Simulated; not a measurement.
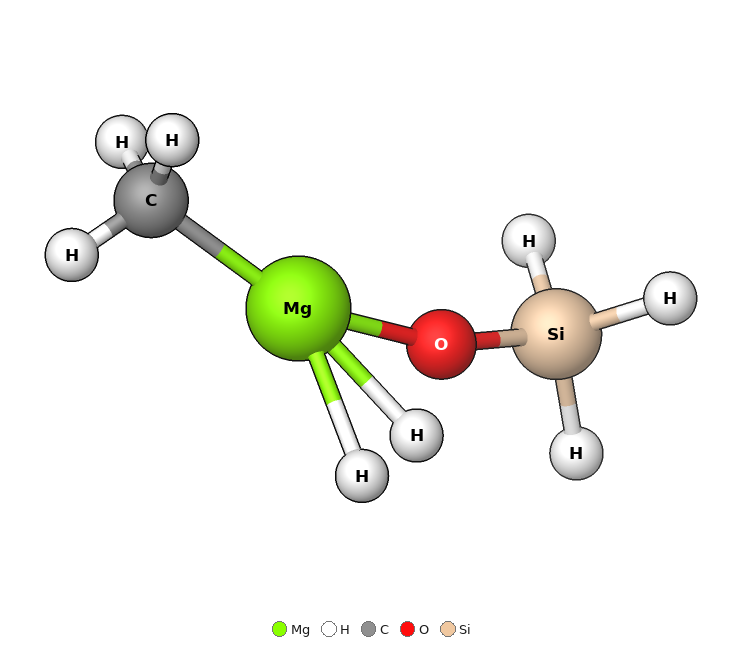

Geometry: start. Properties computed with RKS PBE0-D4/def2-SVP.

Computed properties:

The species is CH8MgOSi.
- dipole moment: 0.41 D

Run time: the PBE0-D4/def2-SVP run behind this (12 atoms in its input) took 73 s of wall time on 4 threads of Arm Neoverse V1. The host was shared, so the time is rough. The program was a development build.
